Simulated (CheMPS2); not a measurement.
**BHF (SMILES [BH]F): a chain of runs**

We compute a single-point energy (doublet BHF, DMRG-CASCI(12 orbitals)/pcseg-1), then a single-point energy (quartet BHF, DMRG-CASCI(12 orbitals)/pcseg-1), then a single-point energy (doublet BHF, DMRG-CASCI(12 orbitals)/pcseg-1) of BFH. 

The calculation is run with CheMPS2 1.8.12.

1 further run of the same task is left out (set aside as unsound or not needed).

## Step 1: The molecule

The species is BHF (3 atoms), meant as a doublet with charge 0. As SMILES, `[BH]F`. The shape is that of a GFN2-xTB optimisation.

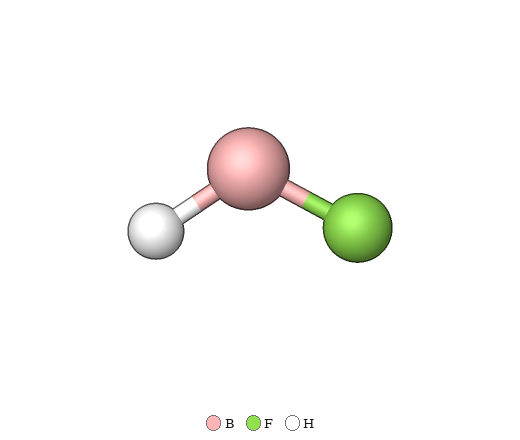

The structure, seen from a chosen angle (boron pink, fluorine green, hydrogen white).

## Step 2: A single-point energy at DMRG-CASCI(12 orbitals)/pcseg-1 (ground state) (run 1)

integrals.py reads:

```python
from pyscf import ao2mo, gto, mcscf, mp, scf
from pyscf.tools import fcidump

geom = "mol.xyz"
mol = gto.M(
    atom=geom,
    basis="pcseg-1",
    charge=0,
    spin=1,
    verbose=3,
)
print("nao = %d" % (mol.nao))
mf = scf.ROHF(mol)
mf.conv_tol = 1e-10
mf.max_cycle = 200
mf.kernel()
if not mf.converged:
    mf = mf.newton().run(mf.mo_coeff, mf.mo_occ)
print(f"E(HF) = {mf.e_tot:.10f}")
occ_no, mo = mcscf.addons.make_natural_orbitals(mp.MP2(mf.to_uhf(), frozen=2).run())
mf.mo_coeff = mo
cas = mcscf.CASCI(mf, 12, 11)
h1, ecore = cas.get_h1eff()
fcidump.from_integrals("FCIDUMP", h1, cas.get_h2eff(), 12, 11, nuc=ecore, ms=1)
ci = mcscf.CASCI(mf, 12, (6, 5))
ci.fix_spin_(ss=0.75)
ci.fcisolver.conv_tol = 1e-10
ci.fcisolver.max_cycle = 200
ci.kernel()
print("FCI energy = %.10f" % (ci.e_tot))
```

dmrg.input reads:

```
FCIDUMP = FCIDUMP
GROUP = 0
MULTIPLICITY = 2
NELECTRONS = 11
IRREP = 0
EXCITATION = 0
SWEEP_STATES = 75, 100, 100
SWEEP_ENERGY_CONV = 1e-05, 1e-05, 1e-07
SWEEP_MAX_SWEEPS = 2, 4, 6
SWEEP_NOISE_PREFAC = 0.05, 0.005, 0.0
SWEEP_DVDSON_RTOL = 1e-04, 1e-04, 1e-05
NOCC = 0
NACT = 12
NVIR = 0
MOLCAS_FIEDLER = TRUE
PRINT_CORR = TRUE
TMP_FOLDER = .
```

The run is started by

```console
python integrals.py && chemps2 --file=dmrg.input
```

Log:

```text
$ python integrals.py
nao = 33
converged SCF energy = -124.64313274673
E(HF) = -124.6431327467
E(UMP2) = -124.889142380185  E_corr = -0.246009633454728
E(SCS-UMP2) = -124.882731033654  E_corr = -0.239598286923741
CASCI E = -124.795441093230  E(CI) = -38.9634646735797  S^2 = 0.7500000
FCI energy = -124.7954410932

$ chemps2 --file=dmrg.input

Running chemps2 version 1.8.12 () with the following options:

[... 81 lines left out ...]
***     Minimum energy           = -124.795254299159
[... 14 lines left out ...]
***     Minimum energy           = -124.795317015216
[... 15 lines left out ...]
***     Maximum discarded weight = 2.28505519761682e-06
[... 14 lines left out ...]
***     Maximum discarded weight = 3.00826766575393e-06
[... 20 lines left out ...]
***     Minimum energy           = -124.795390049406
[... 15 lines left out ...]
***     Maximum discarded weight during the last sweep     = 3.0315992732104e-06
[... 97 lines left out ...]
--------------------------------------------------------
Two-orbital mutual information = 0.5 * ( s1(i) + s1(j) - s2(i,j) ) * ( 1 - delta(i,j) )
Hamiltonian index order is used!

   Columns 1 to 8

    0           0.000713    0.003643    0.003642    0.004403    0.000290    0.003984    0.003889
    0.000713    0           0.001312    0.002991    0.000660    0.002794    0.000954    0.001564
    0.003643    0.001312    0           0.006880    0.007943    0.008107    0.007722    0.007046
[... 8 lines of this table left out ...]
    0.000784    0.001194    0.000290    0.001346    0.005013    0.000140    0.001565    0.000494

   Columns 9 to 12

    0.003362    0.021252    0.000403    0.000784
    0.002790    0.001196    0.027639    0.001194
    0.040082    0.004551    0.001285    0.000290
[... 8 lines of this table left out ...]
    0.000129    0.000554    0.000497    0

--------------------------------------------------------
```

It took 31 s on 1 thread of Arm Neoverse V2, shared host; peak memory 0.28 GiB.

## Step 3: The quartet: a single-point energy at DMRG-CASCI(12 orbitals)/pcseg-1 (ground state) (run 2)

integrals.py reads:

```python
from pyscf import ao2mo, gto, mcscf, mp, scf
from pyscf.tools import fcidump

geom = """
B     -0.65618850     0.33639015    -0.34056644
F      1.16826648     1.53840714     0.81246885
H     -0.51207799    -1.87479729    -0.47190241
"""
mol = gto.M(
    atom=geom,
    basis="pcseg-1",
    unit="bohr",
    charge=0,
    spin=3,
    verbose=3,
    max_memory=2000,
)
print("basis functions = %d" % (mol.nao))
mf = scf.ROHF(mol)
mf.conv_tol = 1e-10
mf.max_cycle = 200
mf.kernel()
if not mf.converged:
    mf = mf.newton().run(mf.mo_coeff, mf.mo_occ)
print(f"E(SCF) = {mf.e_tot:.10f}")
# natural orbitals of MP2 give a compact matrix product state
occ_no, mo = mcscf.addons.make_natural_orbitals(mp.MP2(mf.to_uhf(), frozen=2).run())
mf.mo_coeff = mo
# FCIDUMP for the DMRG program
cas = mcscf.CASCI(mf, 12, 11)
h1, ecore = cas.get_h1eff()
fcidump.from_integrals("FCIDUMP", h1, cas.get_h2eff(), 12, 11, nuc=ecore, ms=3)
# FCI check
ci = mcscf.CASCI(mf, 12, (7, 4))
ci.fix_spin_(ss=3.75)
ci.fcisolver.conv_tol = 1e-10
ci.fcisolver.max_cycle = 200
ci.kernel()
print("exact diagonalisation = %.10f" % (ci.e_tot))
```

dmrg.input reads:

```
FCIDUMP = FCIDUMP
GROUP = 0
MULTIPLICITY = 4
NELECTRONS = 11
IRREP = 0
EXCITATION = 0
SWEEP_STATES = 25, 50, 100, 100
SWEEP_ENERGY_CONV = 1e-05, 1e-05, 1e-05, 1e-07
SWEEP_MAX_SWEEPS = 3, 2, 3, 6
SWEEP_NOISE_PREFAC = 0.05, 0.05, 0.005, 0.0
SWEEP_DVDSON_RTOL = 1e-04, 1e-04, 1e-04, 1e-05
NOCC = 0
NACT = 12
NVIR = 0
MOLCAS_FIEDLER = TRUE
PRINT_CORR = TRUE
TMP_FOLDER = .
```

The run is started by

```console
python integrals.py && chemps2 --file=dmrg.input
```

Log:

```text
$ python integrals.py
basis functions = 33
converged SCF energy = -124.38775385017
E(SCF) = -124.3877538502
E(UMP2) = -124.611989472834  E_corr = -0.22423562266421
E(SCS-UMP2) = -124.59752766344  E_corr = -0.209773813269924
CASCI E = -124.529265231149  E(CI) = -38.6977948714707  S^2 = 3.7500000
exact diagonalisation = -124.5292652311

$ chemps2 --file=dmrg.input

Running chemps2 version 1.8.12 () with the following options:

[... 82 lines left out ...]
***     Maximum discarded weight = 0.000126117431452913
[... 22 lines left out ...]
***     Maximum discarded weight = 0.000285388568080939
[... 27 lines left out ...]
***     Minimum energy           = -124.52755076457
[... 23 lines left out ...]
***     Maximum discarded weight during the last sweep     = 6.4158888934888e-05
[... 21 lines left out ...]
***     Maximum discarded weight = 1.71521519420809e-05
[... 21 lines left out ...]
***     Maximum discarded weight = 1.70307185155229e-05
[... 29 lines left out ...]
***     Maximum discarded weight during the last sweep     = 1.70298981746256e-05
[... 97 lines left out ...]
--------------------------------------------------------
Two-orbital mutual information = 0.5 * ( s1(i) + s1(j) - s2(i,j) ) * ( 1 - delta(i,j) )
Hamiltonian index order is used!

   Columns 1 to 8

    0           0.003843    0.004185    0.003967    0.000479    0.000319    0.000239    0.003957
    0.003843    0           0.006253    0.007081    0.001202    0.010211    0.000582    0.006829
    0.004185    0.006253    0           0.008485    0.009703    0.001442    0.003605    0.009600
[... 8 lines of this table left out ...]
    0.001170    0.000069    0.003756    0.002589    0.000322    0.000032    0.000298    0.000871

   Columns 9 to 12

    0.003835    0.003623    0.023322    0.001170
    0.005881    0.040180    0.004629    0.000069
    0.037840    0.005336    0.004407    0.003756
[... 8 lines of this table left out ...]
    0.000751    0.000067    0.000407    0

--------------------------------------------------------
```

It took 31 s on 1 thread of Arm Neoverse V2, shared host; peak memory 0.2 GiB.

## Step 4: The distorted shape: the energy at DMRG-CASCI(12 orbitals)/pcseg-1 (ground state) (run 5)

integrals.py reads:

```python
from pyscf import ao2mo, gto, mcscf, mp, scf
from pyscf.tools import fcidump

mol = gto.M(atom="""
B     -0.358676     0.353479    -0.169798
F      0.606784     0.989559     0.440362
H     -0.270980    -0.992100    -0.249720
""", basis="pcseg-1", spin=1, verbose=3, max_memory=2000)
print("nao = %d" % (mol.nao))
mf = scf.ROHF(mol)
mf.conv_tol = 1e-10
mf.max_cycle = 200
mf.kernel()
if not mf.converged:
    mf = mf.newton().run(mf.mo_coeff, mf.mo_occ)
print("SCF energy = %.10f" % (mf.e_tot))
# natural orbitals of MP2 give a compact matrix product state
occ_no, mo = mcscf.addons.make_natural_orbitals(mp.MP2(mf.to_uhf(), frozen=2).run())
mf.mo_coeff = mo
# write the integrals of the correlated orbitals
cas = mcscf.CASCI(mf, 12, 11)
h1, ecore = cas.get_h1eff()
fcidump.from_integrals("FCIDUMP", h1, cas.get_h2eff(), 12, 11, nuc=ecore, ms=1)
# FCI check
ci = mcscf.CASCI(mf, 12, (6, 5))
ci.fix_spin_(ss=0.75)
ci.fcisolver.conv_tol = 1e-10
ci.fcisolver.max_cycle = 200
ci.kernel()
print("exact diagonalisation = %.10f" % (ci.e_tot))
```

dmrg.input reads:

```
FCIDUMP = FCIDUMP
GROUP = 0
MULTIPLICITY = 2
NELECTRONS = 11
IRREP = 0
EXCITATION = 0
SWEEP_STATES = 50, 100, 100
SWEEP_ENERGY_CONV = 1e-05, 1e-05, 1e-07
SWEEP_MAX_SWEEPS = 3, 3, 6
SWEEP_NOISE_PREFAC = 0.05, 0.005, 0.0
SWEEP_DVDSON_RTOL = 3e-05, 3e-05, 3e-06
NOCC = 0
NACT = 12
NVIR = 0
MOLCAS_FIEDLER = TRUE
PRINT_CORR = FALSE
TMP_FOLDER = .
```

The run is started by

```console
python integrals.py && chemps2 --file=dmrg.input
```

Log:

```text
$ python integrals.py
nao = 33
converged SCF energy = -124.634140942162
SCF energy = -124.6341409422
E(UMP2) = -124.881263757477  E_corr = -0.247122815314518
E(SCS-UMP2) = -124.87496423602  E_corr = -0.240823293858434
CASCI E = -124.791441215939  E(CI) = -38.6684466091064  S^2 = 0.7500000
exact diagonalisation = -124.7914412159

$ chemps2 --file=dmrg.input

Running chemps2 version 1.8.12 () with the following options:

[... 81 lines left out ...]
***     Minimum energy           = -124.788145480049
[... 14 lines left out ...]
***     Minimum energy           = -124.791110255772
[... 14 lines left out ...]
***     Minimum energy           = -124.791114670513
[... 15 lines left out ...]
***     Maximum discarded weight = 1.64368232044238e-06
[... 14 lines left out ...]
***     Maximum discarded weight = 5.1918748592307e-06
[... 20 lines left out ...]
***     Minimum energy           = -124.79139031978
[... 15 lines left out ...]
***     Maximum discarded weight during the last sweep     = 5.32638420885081e-06
******************************************************************
```

It took 37 s on 1 thread of Arm Neoverse V2, shared host; peak memory 0.28 GiB.

## Step 5: Summary of results

```
                                            quantity          value
run 1, DMRG-CASCI(12 orbitals)/pcseg-1: total energy  -124.79539 Eh
                               quartet: total energy  -124.52910 Eh
                       distorted shape: total energy  -124.79139 Eh
```
